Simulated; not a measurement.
**Single-point calculation of LaSb**

System: LaSb (I4/mmm, 2 atoms in the cell).
Method: DFT, PBE, all-electron LAPW, scalar-relativistic, no spin polarisation.

It belongs to a series of runs on one base structure; here: x and y stretched by -3 %, z held. Figures and captions count atoms from 1; the log counts them from 0 in places.

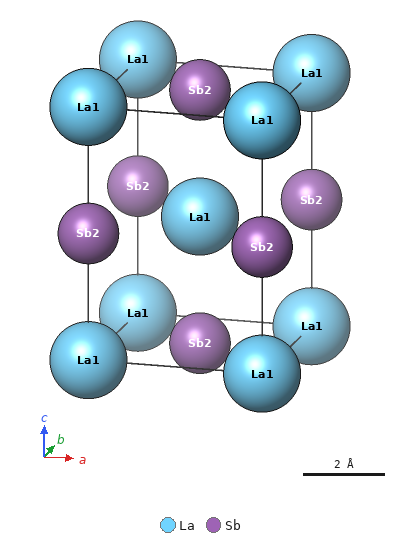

*The structure (spheres-only view of the cell 2 times as large as that of the calculation, set on its symmetry axes, seen slightly off an axis; atoms are numbered from 1 in the order of the input).*

Input file
```yaml
crystal:
  lattice:
    - [0.0, 3.1770247261, 3.2752832228]
    - [3.1770247261, 0.0, 3.2752832228]
    - [3.1770247261, 3.1770247261, 0.0]
  atoms:
    - { symbol: La, position: [0.0, 0.0, 0.0] }
    - { symbol: Sb, position: [0.5, 0.5, 0.5] }
kpoints:
  mp_grid: { grid: [11, 11, 11] }
scf:
  occupations: { method: fermi_dirac, width: 0.03 }
hamiltonian:
  xc: pbe
  pseudopotentials: { kind: all_electron, lapw: { basis_error: 0.0005 } }
output:
  forces: true
  stress: true
  eigenvalues: true
```

Launch command:
```bash
dft run input.yaml --threads 1 --pin off --max-ram 2048MiB --backend cpu --events-out ev --progress --plain --runs-dir out
```

Output
```
LAPW: plane waves up to 6.963 Å⁻¹, error target 5.0e-4 eV per atom; small_component_spin mean_spin; Sb in spheres of 1.627 Å, 23 of its electrons in bands, Dirac shells []; La in spheres of 1.550 Å, 29 of its electrons in bands, Dirac shells [] (how accurate: hamiltonian.pseudopotentials.lapw.basis_error, Limitations)
Engine: dft, x86_64-unknown-linux-gnu
Pseudopotentials: kind: all_electron
Pseudopotential: La, LAPW, valence charge 29, lapw/all_electron/scalar/gaussian/La, Koelling and Harmon's equation, gaussian nucleus
Pseudopotential: Sb, LAPW, valence charge 23, lapw/all_electron/scalar/gaussian/Sb, Koelling and Harmon's equation, gaussian nucleus
Functional definition: PBE
  parameter kappa = 0.804
  parameter beta = 0.06672455060314922
  exchange = pbe_x(kappa = kappa, mu = beta*pi^2/3)
  correlation = pbe_c(beta = beta)
Crystal: 2 atoms, lattice volume = 66.118 Å³
Basis set: ecut = 184.74000837170024 eV, 363 PW (Γ), FFT grids on a1−a2, a2, a3, exchange–correlation at level 2
Bands: 32, of which v1, the nominal top of the filled ones, is band 26 counted from 1 (25 counted from 0)
Symmetry: 16 space group operations
Space group: I4/mmm (ITA 139), of the structure as read, at distance tolerance 4.0e-5 Å
k-points: 126 of 1331
Non-local potential: La, projectors of the file, none
Non-local potential: Sb, projectors of the file, none
Initial density: superposition of atomic densities (chi_scale 0.1, normalization cell, long waves kept (reshape's long-wave potential 0.00 eV rms))
Initial wavefunctions: plane waves of lowest kinetic energy (no species holds an atomic orbital)
Functional: x = pbe(κ = 0.804, μ = 0.2195149727645171), c = pbe(β = 0.06672455060314922)
iter 1 solved again at ethr=6.22e-4 eV; its pass at ethr=1.00e-1 eV (dr2=3.23e-1 eV) is discarded
SCF iter   1: F=—  HF=-407478.923335 eV  |F-HF|=—  |Δ(HF+E_count)|=         —  Δρ=1.55e-2  dr2=3.23e-1  ethr=6.22e-4  ⟨swp⟩=2.1  Hψ=25594  notcnv=0
preconditioner: auto → Kerker (q_TF=auto, 2.621 Å⁻¹)  [metal: Δε(μ)=0.024 eV  Ē_g=10.812 eV  σ=0.030 eV  W_gap=0.20  n_scr=14 (ndim 8)  ℏωp=17.1 eV  f_vac=0.000  D(μ)=0.20/eV (n_scr^D=0)]
SCF iter   2: F=—  HF=-407478.908619 eV  |F-HF|=—  |Δ(HF+E_count)|=   1.47e-2  Δρ=1.22e-2  dr2=2.26e-1  ethr=6.21e-4  ⟨swp⟩=2.0  Hψ=13105  notcnv=0  defer=2
iter 3 solved again at ethr=2.02e-5 eV; its pass at ethr=4.34e-4 eV (dr2=1.05e-2 eV) is discarded
SCF iter   3: F=—  HF=-407478.892801 eV  |F-HF|=—  |Δ(HF+E_count)|=   1.58e-2  Δρ=3.02e-3  dr2=1.05e-2  ethr=2.02e-5  ⟨swp⟩=2.0  Hψ=21319  notcnv=0
SCF iter   4: F=—  HF=-407478.884864 eV  |F-HF|=—  |Δ(HF+E_count)|=   7.94e-3  Δρ=3.18e-3  dr2=1.79e-2  ethr=2.02e-5  ⟨swp⟩=2.9  Hψ=13311  notcnv=0
SCF iter   5: F=—  HF=-407478.886423 eV  |F-HF|=—  |Δ(HF+E_count)|=         —  Δρ=7.61e-4  dr2=8.68e-4  ethr=2.02e-5  ⟨swp⟩=2.0  Hψ=12408  notcnv=0
the basis was enlarged: its passes take 204.2 KiB over the memory plan, 1 of 1 planned eigensolver slots
SCF iter   6: F=—  HF=-407478.886195 eV  |F-HF|=—  |Δ(HF+E_count)|=   2.28e-4  Δρ=4.14e-4  dr2=1.50e-4  ethr=1.67e-6  ⟨swp⟩=2.0  Hψ=12358  notcnv=0
SCF iter   7: F=—  HF=-407478.886244 eV  |F-HF|=—  |Δ(HF+E_count)|=   4.90e-5  Δρ=1.38e-4  dr2=1.37e-5  ethr=2.88e-7  ⟨swp⟩=2.9  Hψ=12555  notcnv=0
SCF iter   8: F=—  HF=-407478.886251 eV  |F-HF|=—  |Δ(HF+E_count)|=   6.25e-6  Δρ=2.42e-5  dr2=6.39e-7  ethr=2.64e-8  ⟨swp⟩=3.0  Hψ=12717  notcnv=0
SCF iter   9: F=—  HF=-407478.886251 eV  |F-HF|=—  |Δ(HF+E_count)|=   4.31e-9  Δρ=1.10e-5  dr2=1.93e-7  ethr=1.23e-9  ⟨swp⟩=3.0  Hψ=12708  notcnv=0
SCF iter  10: F=-407478.886250 eV  HF=-407478.886250 eV  |F-HF|=9.66e-9  |Δ(HF+E_count)|=   1.66e-8  Δρ=3.49e-6  dr2=1.96e-8  ethr=3.70e-10  ⟨swp⟩=2.0  Hψ=12364  notcnv=0
SCF 1 converged in 10 iterations: F = -407478.886250 eV  dr2 = 1.96e-8
```

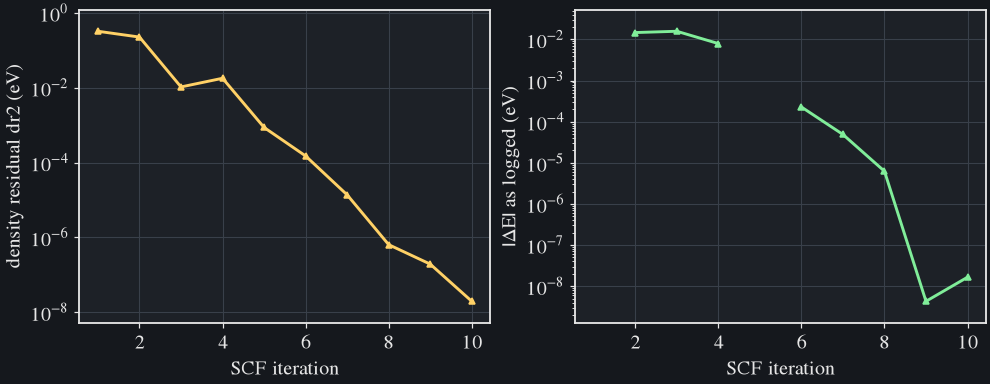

*Convergence of the self-consistent field: density residual dr2 and size of the energy change against the SCF iteration.*

The residual falls almost steadily, with no more than small rises.

```
SCF converged after 10 iterations
Free energy (F): -407478.886250 eV
Harris-Foulkes:  -407478.886250 eV  (|F-HF|=9.66e-9)
Internal energy: -407478.885733 eV  (E = F + TS)
E sigma→0 (E₀):  -407478.885992 eV
Entropy (-TS):   -0.000517 eV (-0.259 meV/atom)
Fermi energy:    12.968162 eV
--- Per-component energies (eV) ---
  E_band       = -3293.098933
  E_kinetic    = 432706.194419
  E_xc         = -10195.696800
  E_electrostatic = -829989.383353  (all electrons and nuclei)
  E_smearing   = -0.000517  (= −TS)
  E_closure    = 0.000000  (closes the sum)
  E_atoms      = -407467.420902  (free atoms, spherical and without spin; not in F)
  Σ components = -407478.886250   (vs F -407478.886250, Δ=0.00e0)
  Basis errors (estimates in eV, not in F): energy 2.2e-4 per atom: plane waves 2.0e-4 (1.1e-4 summed), levels above the bands 8.2e-36, relativity 1.7e-8, radial functions 2.1e-5, core shells 1.1e-10; eigenvalues (radial functions only) 5.6e-7; not estimated: angular momenta, meshes, grids; target (lapw.basis_error) 5.0e-4; muffin-tin radii Sb 1.627 Å, La 1.550 Å
--- Forces (eV/Å), atoms counted from 1 ---
  atom   1  La     0.00000000     0.00000000     0.00000000
  atom   2  Sb     0.00000000     0.00000000    -0.00000000
  max |Σ_I F_I| component: 4.73e-30 eV/Å
--- Stress (GPa, compression-positive) ---
        5.123613       0.000000       0.000000
        0.000000       5.123613       0.000000
        0.000000       0.000000       0.892795
  P = ⅓ Tr σ = 3.7133 GPa (37.133 kbar)
--- Band table (eV; the first three rows and the last of 126) ---
  k-point 0: bands = ["-246.2359", "-179.8292", "-179.8146", "-179.8146", "-129.8953", "-83.8226", "-83.8226", "-83.8127", "-83.8049", "-83.7904", "-82.8678", "-82.8624", "-82.8624", "-19.4344", "-14.7146", "-14.7119", "-14.6832", "-14.6832", "-14.6814", "-3.0696", "-3.0696", "-3.0581", "3.9334", "13.1300", "13.2209", "13.2209", "14.1053", "14.3221", "14.3221", "14.8708", "14.9985", "15.0694"]
  k-point 1: bands = ["-246.2359", "-179.8292", "-179.8146", "-179.8146", "-129.8953", "-83.8226", "-83.8226", "-83.8127", "-83.8049", "-83.7904", "-82.8678", "-82.8624", "-82.8624", "-19.4326", "-14.7149", "-14.7120", "-14.6831", "-14.6830", "-14.6813", "-3.1011", "-3.0690", "-3.0620", "4.0309", "12.6997", "12.8616", "12.9175", "14.2237", "14.3729", "14.4197", "15.0324", "15.0937", "15.1725"]
  k-point 2: bands = ["-246.2359", "-179.8292", "-179.8146", "-179.8146", "-129.8953", "-83.8226", "-83.8226", "-83.8127", "-83.8049", "-83.7904", "-82.8678", "-82.8624", "-82.8624", "-19.4279", "-14.7155", "-14.7124", "-14.6829", "-14.6827", "-14.6809", "-3.1895", "-3.0673", "-3.0659", "4.3009", "11.7988", "12.3046", "12.3595", "14.3405", "14.5565", "14.6425", "15.2022", "15.2381", "15.2670"]
  k-point 125: bands = ["-246.2359", "-179.8292", "-179.8146", "-179.8146", "-129.8953", "-83.8226", "-83.8226", "-83.8127", "-83.8049", "-83.7904", "-82.8678", "-82.8624", "-82.8624", "-19.4123", "-14.7136", "-14.7029", "-14.6822", "-14.6800", "-14.6799", "-3.3263", "-3.1886", "-3.1646", "4.5543", "11.3537", "12.1852", "12.6249", "13.1659", "15.1937", "15.2306", "15.2572", "15.2638", "15.3641"]
```

Summary

```tsv
quantity	value
outcome	converged
space group (tolerance 0.01 Å)	I4/mmm (139)
electrons in bands (core shells apart)	52
free energy	−407478.8863 eV
Fermi energy	12.968 eV
pressure	3.71 GPa
largest force (length of the vector)	under 0.001 eV/Å
hardware	1 thread of an x86-64 CPU, shared host
wall time	32 s
peak memory	0.62 GiB
```
